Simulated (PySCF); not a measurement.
# PH3: NMR shieldings

Wanted: NMR shieldings for PH3 (`P`).

Programs: PySCF 2.14.0, with routines of our own; each step states its level. All values are computed. Atoms count from 0.

### 1 The system as given

4 atoms, charge 0, multiplicity 1; geometry from: GFN2-xTB.

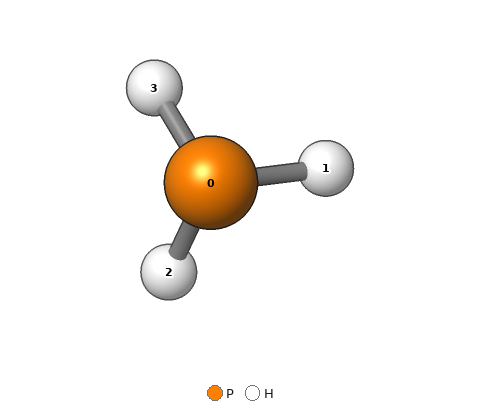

The starting geometry (phosphorus orange, hydrogen white).

### 2 Relaxing the molecule at PBE0-D3(BJ)/def2-SVP

What the job is given:

```
{"job": {"xc": "PBE0", "basis": "def2-SVP", "d3": "d3bj", "grid": 1, "maxiter": 30, "shake": 0.01, "kind": "geom"}, "charge": 0, "multiplicity": 1}
P      0.018930    -0.022090     0.574560
H     -0.564340     1.004100    -0.207800
H      1.138140    -0.018640    -0.198210
H     -0.554740    -0.988730    -0.201560
```

The run is started by

```bash
$ OMP_NUM_THREADS=1 python heavy_run.py task.json out
```

One launch serves the whole session: the jobs run in the order shown.

Log:

```text
step   0  E = -342.89322127  max force = 0.032281
step   1  E = -342.89699145  max force = 0.010609
step   2  E = -342.89728145  max force = 0.002207
step   3  E = -342.89729377  max force = 0.000078
optimisation converged
```

It took 1 s on 1 thread of Arm Neoverse V2, shared host; peak memory 0.24 GiB.

Along the way:

```
step  energy from step 0 (eV)  largest force component (eV/Å)
   0                   0.0000                          1.6600
   1                  -0.1026                          0.5455
   2                  -0.1105                          0.1135
   3                  -0.1108                          0.0040
```

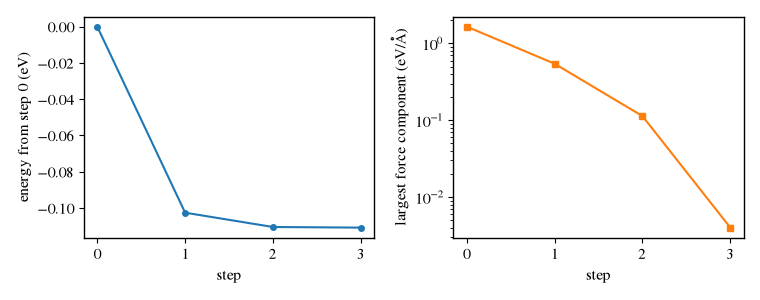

Energy and force, step by step.

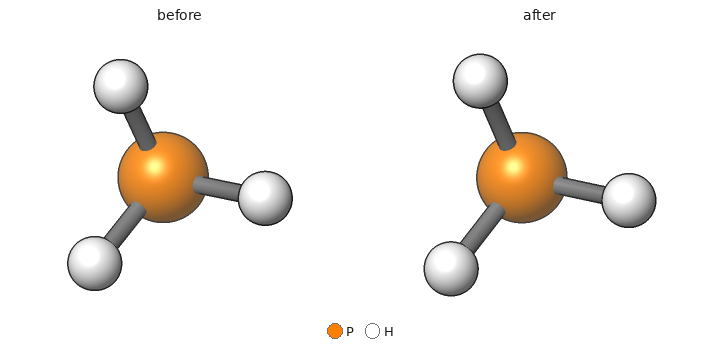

The geometry before (left) and after (right).

Close pairs (by a distance rule), those that changed most:

```
 bond  before (Å)  after (Å)  change (Å)
P0–H2       1.360      1.429      +0.069
P0–H3       1.366      1.429      +0.063
P0–H1       1.416      1.429      +0.013
```

The final coordinates are the input of the step that follows.

```
                         at the end point                value
  point group (found at 0.08 Å tolerance)                  C3v
rotational constants (GHz, main isotopes)  131.5, 131.4, 116.8
                        dipole moment (D)                 0.91
```

### 3 NMR shieldings: PBE0/pcSseg-1 P:us-pcSseg-1, spin–orbit

What the job is given:

```
{"job": {"xc": "PBE0", "basis": {"default": "pcSseg-1", "P": "us-pcSseg-1"}, "rel": "so", "kind": "hnmr"}, "charge": 0, "multiplicity": 1}
P      0.025625    -0.040972     0.476315
H     -0.599026     1.021135    -0.247237
H      1.199332    -0.004223    -0.337419
H     -0.589586    -1.049474    -0.327167
```

Method: PBE0/pcSseg-1 P:us-pcSseg-1 GIAO NMR shielding, X2C with spin-orbit coupling, screened-nuclear two-electron part, Gaussian nuclei, gas phase.

Log:

```text
spin-free SCF
coarse grid: 3488 points
cycle   1  E = -343.8152472884  dE = -1.858e-01  |g| = 1.038e-01  |ddm| = 1.506e+00
cycle   2  E = -343.8166702268  dE = -1.423e-03  |g| = 6.402e-02  |ddm| = 2.626e-01
cycle   3  E = -343.8180208441  dE = -1.351e-03  |g| = 1.907e-02  |ddm| = 1.147e-01
cycle   4  E = -343.8180754697  dE = -5.463e-05  |g| = 1.597e-03  |ddm| = 1.725e-02
cycle   5  E = -343.8180758230  dE = -3.534e-07  |g| = 1.287e-04  |ddm| = 1.694e-03
final grid: 28048 points
cycle   6  E = -343.8244381103  dE = -8.341e-05  |g| = 4.208e-03  |ddm| = 2.293e-02
cycle   7  E = -343.8244384249  dE = -3.146e-07  |g| = 1.856e-03  |ddm| = 4.584e-03
cycle   8  E = -343.8244389915  dE = -5.667e-07  |g| = 6.618e-04  |ddm| = 2.838e-03
cycle   9  E = -343.8244390789  dE = -8.736e-08  |g| = 1.991e-05  |ddm| = 7.619e-04
cycle  10  E = -343.8244390790  dE = -1.397e-10  |g| = 5.944e-07  |ddm| = 2.108e-05
converged SCF energy = -343.8244390790
two-component SCF
cycle   1  E = -343.8242320160  dE = -3.438e+02  |FDS-SDF| = 9.331e-02
cycle   2  E = -343.8245064803  dE = -2.745e-04  |FDS-SDF| = 4.541e-03
cycle   3  E = -343.8245079764  dE = -1.496e-06  |FDS-SDF| = 1.970e-04
cycle   4  E = -343.8245080161  dE = -3.970e-08  |FDS-SDF| = 3.991e-05
cycle   5  E = -343.8245080184  dE = -2.305e-09  |FDS-SDF| = 8.121e-06
converged, E = -343.8245080184

Field gradients (au) and densities at the nuclei (bohr^-3)
atom        Vxx        Vyy        Vzz        centre      nuclear mean
  0 P      0.5862     0.5868    -1.1731       2189.715       2189.666
  1 H     -0.0767    -0.0906     0.1673          0.351          0.351
  2 H     -0.0768    -0.0907     0.1675          0.351          0.351
  3 H     -0.0768    -0.0907     0.1675          0.351          0.351

Core orbital energies (eV)
atom   shell        mean    spread
  0 P  1s        -2106.608   0.000
  0 P  2s         -180.815   0.000
  0 P  3s          -18.143   0.000
  0 P  2p1/2      -129.726   0.000
  0 P  2p3/2      -128.816   0.074

Shielding tensors (ppm)
atom      isotropic    diamagn.    paramagn.     s11        s22        s33       span
  0 P       604.07      953.15     -349.08     564.60     623.77     623.85      59.25
  1 H        29.43       29.09        0.34      25.22      26.49      36.59      11.37
  2 H        29.44       29.08        0.36      25.22      26.49      36.59      11.37
  3 H        29.44       29.08        0.36      25.22      26.49      36.59      11.37
```

Run time: 1.7 s. Hardware: 1 thread of Arm Neoverse V2, shared host; peak memory 0.32 GiB.

In short:

```
                       quantity       value
energy from spin-orbit coupling  -0.0001 Eh
```

### 4 NMR shieldings: PBE0/pcSseg-1 P:us-pcSseg-1, spin-free

What the job is given:

```
{"job": {"xc": "PBE0", "basis": {"default": "pcSseg-1", "P": "us-pcSseg-1"}, "rel": "sf", "kind": "hnmr"}, "charge": 0, "multiplicity": 1}
P      0.025625    -0.040972     0.476315
H     -0.599026     1.021135    -0.247237
H      1.199332    -0.004223    -0.337419
H     -0.589586    -1.049474    -0.327167
```

Method: PBE0/pcSseg-1 P:us-pcSseg-1 GIAO NMR shielding, spin-free X2C, Gaussian nuclei, gas phase.

Log:

```text
spin-free SCF
coarse grid: 3488 points
cycle   1  E = -343.8152472884  dE = -1.858e-01  |g| = 1.038e-01  |ddm| = 1.506e+00
cycle   2  E = -343.8166702268  dE = -1.423e-03  |g| = 6.402e-02  |ddm| = 2.626e-01
cycle   3  E = -343.8180208441  dE = -1.351e-03  |g| = 1.907e-02  |ddm| = 1.147e-01
cycle   4  E = -343.8180754697  dE = -5.463e-05  |g| = 1.597e-03  |ddm| = 1.725e-02
cycle   5  E = -343.8180758230  dE = -3.534e-07  |g| = 1.287e-04  |ddm| = 1.694e-03
final grid: 28048 points
cycle   6  E = -343.8244381103  dE = -8.341e-05  |g| = 4.208e-03  |ddm| = 2.293e-02
cycle   7  E = -343.8244384249  dE = -3.146e-07  |g| = 1.856e-03  |ddm| = 4.584e-03
cycle   8  E = -343.8244389915  dE = -5.667e-07  |g| = 6.618e-04  |ddm| = 2.838e-03
cycle   9  E = -343.8244390789  dE = -8.736e-08  |g| = 1.991e-05  |ddm| = 7.619e-04
cycle  10  E = -343.8244390790  dE = -1.397e-10  |g| = 5.944e-07  |ddm| = 2.108e-05
converged SCF energy = -343.8244390790
check of the scalar solution
cycle   1  E = -343.8244390790  dE = -3.438e+02  |FDS-SDF| = 5.944e-07
cycle   2  E = -343.8244390790  dE = -4.547e-13  |FDS-SDF| = 2.776e-07
converged, E = -343.8244390790

Field gradients (au) and densities at the nuclei (bohr^-3)
atom        Vxx        Vyy        Vzz        centre      nuclear mean
  0 P      0.5863     0.5869    -1.1731       2189.721       2189.672
  1 H     -0.0767    -0.0906     0.1673          0.351          0.351
  2 H     -0.0768    -0.0907     0.1675          0.351          0.351
  3 H     -0.0768    -0.0907     0.1675          0.351          0.351

Core orbital energies (eV)
atom   shell        mean    spread
  0 P  1s        -2106.607   0.000
  0 P  2s         -180.815   0.000
  0 P  3s          -18.143   0.000
  0 P  2p         -129.119   0.106

Shielding tensors (ppm)
atom      isotropic    diamagn.    paramagn.     s11        s22        s33       span
  0 P       585.56      966.28     -380.73     544.36     606.11     606.19      61.83
  1 H        29.22       29.10        0.12      25.06      26.00      36.60      11.54
  2 H        29.22       29.09        0.14      25.07      26.00      36.60      11.54
  3 H        29.22       29.09        0.14      25.07      26.00      36.60      11.54
```

Wall time 0.75 s (1 thread of Arm Neoverse V2, shared host); peak memory 0.32 GiB.

### 5 NMR shieldings: PBE0/pcSseg-1 P:us-pcSseg-1 in water, spin–orbit

What the job is given:

```
{"job": {"xc": "PBE0", "basis": {"default": "pcSseg-1", "P": "us-pcSseg-1"}, "rel": "so", "solvent": "water", "kind": "hnmr"}, "charge": 0, "multiplicity": 1}
P      0.025625    -0.040972     0.476315
H     -0.599026     1.021135    -0.247237
H      1.199332    -0.004223    -0.337419
H     -0.589586    -1.049474    -0.327167
```

Method: PBE0/pcSseg-1 P:us-pcSseg-1 GIAO NMR shielding, X2C with spin-orbit coupling, screened-nuclear two-electron part, Gaussian nuclei, IEF-PCM water.

Log:

```text
spin-free SCF
coarse grid: 3488 points
cycle   1  E = -343.8180224137  dE = -1.882e-01  |g| = 9.639e-02  |ddm| = 1.505e+00
cycle   2  E = -343.8193883621  dE = -1.366e-03  |g| = 4.769e-02  |ddm| = 2.177e-01
cycle   3  E = -343.8200707966  dE = -6.824e-04  |g| = 1.836e-02  |ddm| = 9.286e-02
cycle   4  E = -343.8201232972  dE = -5.250e-05  |g| = 1.339e-03  |ddm| = 1.764e-02
cycle   5  E = -343.8201236075  dE = -3.103e-07  |g| = 1.082e-04  |ddm| = 1.834e-03
final grid: 28048 points
cycle   6  E = -343.8264824312  dE = -8.347e-05  |g| = 4.207e-03  |ddm| = 2.284e-02
cycle   7  E = -343.8264828455  dE = -4.144e-07  |g| = 1.779e-03  |ddm| = 4.358e-03
cycle   8  E = -343.8264833310  dE = -4.855e-07  |g| = 5.936e-04  |ddm| = 2.554e-03
cycle   9  E = -343.8264833894  dE = -5.842e-08  |g| = 6.406e-06  |ddm| = 6.158e-04
cycle  10  E = -343.8264833895  dE = -1.779e-11  |g| = 1.529e-06  |ddm| = 1.505e-05
converged SCF energy = -343.8264833895
two-component SCF
cycle   1  E = -343.8262762736  dE = -3.438e+02  |FDS-SDF| = 9.332e-02
cycle   2  E = -343.8265507240  dE = -2.745e-04  |FDS-SDF| = 4.540e-03
cycle   3  E = -343.8265522022  dE = -1.478e-06  |FDS-SDF| = 1.933e-04
cycle   4  E = -343.8265522394  dE = -3.727e-08  |FDS-SDF| = 3.830e-05
cycle   5  E = -343.8265522415  dE = -2.084e-09  |FDS-SDF| = 7.222e-06
converged, E = -343.8265522415

Field gradients (au) and densities at the nuclei (bohr^-3)
atom        Vxx        Vyy        Vzz        centre      nuclear mean
  0 P      0.5672     0.5681    -1.1354       2189.605       2189.557
  1 H     -0.0762    -0.0901     0.1663          0.349          0.349
  2 H     -0.0763    -0.0902     0.1665          0.349          0.349
  3 H     -0.0763    -0.0902     0.1665          0.349          0.349

Core orbital energies (eV)
atom   shell        mean    spread
  0 P  1s        -2106.406   0.000
  0 P  2s         -180.618   0.000
  0 P  3s          -17.906   0.000
  0 P  2p1/2      -129.530   0.000
  0 P  2p3/2      -128.621   0.071

Shielding tensors (ppm)
atom      isotropic    diamagn.    paramagn.     s11        s22        s33       span
  0 P       607.84      953.66     -345.82     564.66     629.38     629.47      64.81
  1 H        29.22       29.04        0.18      24.95      26.14      36.57      11.62
  2 H        29.22       29.03        0.19      24.95      26.14      36.57      11.63
  3 H        29.22       29.03        0.19      24.95      26.14      36.57      11.63
```

It took 1.7 s on 1 thread of Arm Neoverse V2, shared host; peak memory 0.33 GiB.

From this job:

```
                       quantity       value
energy from spin-orbit coupling  -0.0001 Eh
```

### 6 NMR shieldings: PBE0/pcSseg-1 P:us-pcSseg-1 in water, spin-free

What the job is given:

```
{"job": {"xc": "PBE0", "basis": {"default": "pcSseg-1", "P": "us-pcSseg-1"}, "rel": "sf", "solvent": "water", "kind": "hnmr"}, "charge": 0, "multiplicity": 1}
P      0.025625    -0.040972     0.476315
H     -0.599026     1.021135    -0.247237
H      1.199332    -0.004223    -0.337419
H     -0.589586    -1.049474    -0.327167
```

With the program's defaults for keys left out, this is: PBE0/pcSseg-1 P:us-pcSseg-1 GIAO NMR shielding, spin-free X2C, Gaussian nuclei, IEF-PCM water.

Log:

```text
spin-free SCF
coarse grid: 3488 points
cycle   1  E = -343.8180224137  dE = -1.882e-01  |g| = 9.639e-02  |ddm| = 1.505e+00
cycle   2  E = -343.8193883621  dE = -1.366e-03  |g| = 4.769e-02  |ddm| = 2.177e-01
cycle   3  E = -343.8200707966  dE = -6.824e-04  |g| = 1.836e-02  |ddm| = 9.286e-02
cycle   4  E = -343.8201232972  dE = -5.250e-05  |g| = 1.339e-03  |ddm| = 1.764e-02
cycle   5  E = -343.8201236075  dE = -3.103e-07  |g| = 1.082e-04  |ddm| = 1.834e-03
final grid: 28048 points
cycle   6  E = -343.8264824312  dE = -8.347e-05  |g| = 4.207e-03  |ddm| = 2.284e-02
cycle   7  E = -343.8264828455  dE = -4.144e-07  |g| = 1.779e-03  |ddm| = 4.358e-03
cycle   8  E = -343.8264833310  dE = -4.855e-07  |g| = 5.936e-04  |ddm| = 2.554e-03
cycle   9  E = -343.8264833894  dE = -5.842e-08  |g| = 6.406e-06  |ddm| = 6.158e-04
cycle  10  E = -343.8264833895  dE = -1.779e-11  |g| = 1.529e-06  |ddm| = 1.505e-05
converged SCF energy = -343.8264833895
check of the scalar solution
cycle   1  E = -343.8264833895  dE = -3.438e+02  |FDS-SDF| = 1.529e-06
cycle   2  E = -343.8264833895  dE = -1.023e-12  |FDS-SDF| = 8.175e-07
converged, E = -343.8264833895

Field gradients (au) and densities at the nuclei (bohr^-3)
atom        Vxx        Vyy        Vzz        centre      nuclear mean
  0 P      0.5672     0.5682    -1.1354       2189.611       2189.563
  1 H     -0.0762    -0.0901     0.1663          0.349          0.349
  2 H     -0.0763    -0.0902     0.1665          0.349          0.349
  3 H     -0.0763    -0.0902     0.1665          0.349          0.349

Core orbital energies (eV)
atom   shell        mean    spread
  0 P  1s        -2106.406   0.000
  0 P  2s         -180.618   0.000
  0 P  3s          -17.906   0.000
  0 P  2p         -128.923   0.102

Shielding tensors (ppm)
atom      isotropic    diamagn.    paramagn.     s11        s22        s33       span
  0 P       589.35      966.79     -377.44     544.57     611.69     611.78      67.20
  1 H        29.00       29.05       -0.05      24.78      25.65      36.58      11.80
  2 H        29.01       29.04       -0.03      24.78      25.65      36.59      11.80
  3 H        29.01       29.04       -0.03      24.78      25.65      36.59      11.80
```

Wall time 0.79 s (1 thread of Arm Neoverse V2, shared host); peak memory 0.33 GiB.

### 7 NMR shieldings: PBE0/pcSseg-1 P:us-pcSseg-1 in dichloromethane, spin–orbit

What the job is given:

```
{"job": {"xc": "PBE0", "basis": {"default": "pcSseg-1", "P": "us-pcSseg-1"}, "rel": "so", "solvent": "dichloromethane", "kind": "hnmr"}, "charge": 0, "multiplicity": 1}
P      0.025625    -0.040972     0.476315
H     -0.599026     1.021135    -0.247237
H      1.199332    -0.004223    -0.337419
H     -0.589586    -1.049474    -0.327167
```

Level: PBE0/pcSseg-1 P:us-pcSseg-1 GIAO NMR shielding, X2C with spin-orbit coupling, screened-nuclear two-electron part, Gaussian nuclei, IEF-PCM dichloromethane.

Log:

```text
spin-free SCF
coarse grid: 3488 points
cycle   1  E = -343.8176250823  dE = -1.879e-01  |g| = 9.713e-02  |ddm| = 1.506e+00
cycle   2  E = -343.8189997415  dE = -1.375e-03  |g| = 4.942e-02  |ddm| = 2.216e-01
cycle   3  E = -343.8197409619  dE = -7.412e-04  |g| = 1.846e-02  |ddm| = 9.522e-02
cycle   4  E = -343.8197936225  dE = -5.266e-05  |g| = 1.355e-03  |ddm| = 1.758e-02
cycle   5  E = -343.8197939251  dE = -3.025e-07  |g| = 1.110e-04  |ddm| = 1.754e-03
final grid: 28048 points
cycle   6  E = -343.8261533173  dE = -8.347e-05  |g| = 4.208e-03  |ddm| = 2.286e-02
cycle   7  E = -343.8261537224  dE = -4.052e-07  |g| = 1.790e-03  |ddm| = 4.395e-03
cycle   8  E = -343.8261542188  dE = -4.963e-07  |g| = 6.005e-04  |ddm| = 2.588e-03
cycle   9  E = -343.8261542798  dE = -6.103e-08  |g| = 6.495e-06  |ddm| = 6.315e-04
cycle  10  E = -343.8261542798  dE = -1.580e-11  |g| = 1.254e-06  |ddm| = 1.301e-05
converged SCF energy = -343.8261542798
two-component SCF
cycle   1  E = -343.8259471728  dE = -3.438e+02  |FDS-SDF| = 9.332e-02
cycle   2  E = -343.8262216256  dE = -2.745e-04  |FDS-SDF| = 4.540e-03
cycle   3  E = -343.8262231067  dE = -1.481e-06  |FDS-SDF| = 1.939e-04
cycle   4  E = -343.8262231444  dE = -3.766e-08  |FDS-SDF| = 3.858e-05
cycle   5  E = -343.8262231465  dE = -2.120e-09  |FDS-SDF| = 7.450e-06
converged, E = -343.8262231465

Field gradients (au) and densities at the nuclei (bohr^-3)
atom        Vxx        Vyy        Vzz        centre      nuclear mean
  0 P      0.5705     0.5714    -1.1419       2189.623       2189.575
  1 H     -0.0763    -0.0902     0.1665          0.349          0.349
  2 H     -0.0764    -0.0903     0.1667          0.349          0.349
  3 H     -0.0764    -0.0903     0.1667          0.349          0.349

Core orbital energies (eV)
atom   shell        mean    spread
  0 P  1s        -2106.426   0.000
  0 P  2s         -180.637   0.000
  0 P  3s          -17.932   0.000
  0 P  2p1/2      -129.549   0.000
  0 P  2p3/2      -128.640   0.071

Shielding tensors (ppm)
atom      isotropic    diamagn.    paramagn.     s11        s22        s33       span
  0 P       607.21      953.57     -346.36     564.64     628.45     628.54      63.90
  1 H        29.26       29.05        0.20      24.99      26.20      36.57      11.58
  2 H        29.26       29.04        0.22      25.00      26.20      36.58      11.58
  3 H        29.26       29.04        0.22      25.00      26.20      36.58      11.58
```

Wall time 1.7 s (1 thread of Arm Neoverse V2, shared host); peak memory 0.33 GiB.

In short:

```
                       quantity       value
energy from spin-orbit coupling  -0.0001 Eh
```

### 8 NMR shieldings: PBE0/pcSseg-1 P:us-pcSseg-1 in dichloromethane, spin-free

What the job is given:

```
{"job": {"xc": "PBE0", "basis": {"default": "pcSseg-1", "P": "us-pcSseg-1"}, "rel": "sf", "solvent": "dichloromethane", "kind": "hnmr"}, "charge": 0, "multiplicity": 1}
P      0.025625    -0.040972     0.476315
H     -0.599026     1.021135    -0.247237
H      1.199332    -0.004223    -0.337419
H     -0.589586    -1.049474    -0.327167
```

Method: PBE0/pcSseg-1 P:us-pcSseg-1 GIAO NMR shielding, spin-free X2C, Gaussian nuclei, IEF-PCM dichloromethane.

Log:

```text
spin-free SCF
coarse grid: 3488 points
cycle   1  E = -343.8176250823  dE = -1.879e-01  |g| = 9.713e-02  |ddm| = 1.506e+00
cycle   2  E = -343.8189997415  dE = -1.375e-03  |g| = 4.942e-02  |ddm| = 2.216e-01
cycle   3  E = -343.8197409619  dE = -7.412e-04  |g| = 1.846e-02  |ddm| = 9.522e-02
cycle   4  E = -343.8197936225  dE = -5.266e-05  |g| = 1.355e-03  |ddm| = 1.758e-02
cycle   5  E = -343.8197939251  dE = -3.025e-07  |g| = 1.110e-04  |ddm| = 1.754e-03
final grid: 28048 points
cycle   6  E = -343.8261533173  dE = -8.347e-05  |g| = 4.208e-03  |ddm| = 2.286e-02
cycle   7  E = -343.8261537224  dE = -4.052e-07  |g| = 1.790e-03  |ddm| = 4.395e-03
cycle   8  E = -343.8261542188  dE = -4.963e-07  |g| = 6.005e-04  |ddm| = 2.588e-03
cycle   9  E = -343.8261542798  dE = -6.103e-08  |g| = 6.495e-06  |ddm| = 6.315e-04
cycle  10  E = -343.8261542798  dE = -1.580e-11  |g| = 1.254e-06  |ddm| = 1.301e-05
converged SCF energy = -343.8261542798
check of the scalar solution
cycle   1  E = -343.8261542798  dE = -3.438e+02  |FDS-SDF| = 1.254e-06
cycle   2  E = -343.8261542798  dE = -1.080e-12  |FDS-SDF| = 6.041e-07
converged, E = -343.8261542798

Field gradients (au) and densities at the nuclei (bohr^-3)
atom        Vxx        Vyy        Vzz        centre      nuclear mean
  0 P      0.5705     0.5714    -1.1420       2189.629       2189.581
  1 H     -0.0763    -0.0902     0.1665          0.349          0.349
  2 H     -0.0764    -0.0903     0.1667          0.349          0.349
  3 H     -0.0764    -0.0903     0.1667          0.349          0.349

Core orbital energies (eV)
atom   shell        mean    spread
  0 P  1s        -2106.426   0.000
  0 P  2s         -180.637   0.000
  0 P  3s          -17.932   0.000
  0 P  2p         -128.942   0.103

Shielding tensors (ppm)
atom      isotropic    diamagn.    paramagn.     s11        s22        s33       span
  0 P       588.71      966.70     -377.99     544.53     610.77     610.85      66.32
  1 H        29.04       29.06       -0.02      24.83      25.71      36.58      11.75
  2 H        29.04       29.05       -0.00      24.83      25.71      36.59      11.76
  3 H        29.04       29.05       -0.00      24.83      25.71      36.59      11.76
```

Run time: 0.78 s. Hardware: 1 thread of Arm Neoverse V2, shared host; peak memory 0.33 GiB.

### 9 Shieldings side by side

```
                                                               run     P0    H2    H1    H3    time
                   step 3, PBE0/pcSseg-1 P:us-pcSseg-1, spin–orbit  604.1  29.4  29.4  29.4   1.7 s
                    step 4, PBE0/pcSseg-1 P:us-pcSseg-1, spin-free  585.6  29.2  29.2  29.2  0.75 s
          step 5, PBE0/pcSseg-1 P:us-pcSseg-1 in water, spin–orbit  607.8  29.2  29.2  29.2   1.7 s
           step 6, PBE0/pcSseg-1 P:us-pcSseg-1 in water, spin-free  589.3  29.0  29.0  29.0  0.79 s
step 7, PBE0/pcSseg-1 P:us-pcSseg-1 in dichloromethane, spin–orbit  607.2  29.3  29.3  29.3   1.7 s
 step 8, PBE0/pcSseg-1 P:us-pcSseg-1 in dichloromethane, spin-free  588.7  29.0  29.0  29.0  0.78 s
```

### 10 Outcome

| quantity | value |
| --- | --- |
| point group | C3v |
| rotational constants (main isotopes) | 131.47, 131.45, 116.80 GHz |
| energy from spin-orbit coupling (step 3, PBE0/pcSseg-1 P:us-pcSseg-1, spin–orbit) | -0.0001 Eh |
| shieldings (step 3, PBE0/pcSseg-1 P:us-pcSseg-1, spin–orbit) | P0 604.1, H1 29.4, H2 29.4, H3 29.4 ppm |
| shieldings (step 4, PBE0/pcSseg-1 P:us-pcSseg-1, spin-free) | P0 585.6, H1 29.2, H2 29.2, H3 29.2 ppm |
| energy from spin-orbit coupling (step 5, PBE0/pcSseg-1 P:us-pcSseg-1 in water, spin–orbit) | -0.0001 Eh |
| shieldings (step 5, PBE0/pcSseg-1 P:us-pcSseg-1 in water, spin–orbit) | P0 607.8, H1 29.2, H2 29.2, H3 29.2 ppm |
| shieldings (step 6, PBE0/pcSseg-1 P:us-pcSseg-1 in water, spin-free) | P0 589.3, H1 29.0, H2 29.0, H3 29.0 ppm |
| energy from spin-orbit coupling (step 7, PBE0/pcSseg-1 P:us-pcSseg-1 in dichloromethane, spin–orbit) | -0.0001 Eh |
| shieldings (step 7, PBE0/pcSseg-1 P:us-pcSseg-1 in dichloromethane, spin–orbit) | P0 607.2, H1 29.3, H2 29.3, H3 29.3 ppm |
| shieldings (step 8, PBE0/pcSseg-1 P:us-pcSseg-1 in dichloromethane, spin-free) | P0 588.7, H1 29.0, H2 29.0, H3 29.0 ppm |

**Reading.** Relaxing lowered the energy by 0.111 eV in 3 steps; the close pair that moved most is P0–H2, from 1.360 to 1.429 Å. No frequency check was run at this level, so the end point may be a saddle. In step 3, P0 has the widest tensor, 59 ppm. P0 moves most between the runs, by 22 ppm; the labels say what changes from run to run.
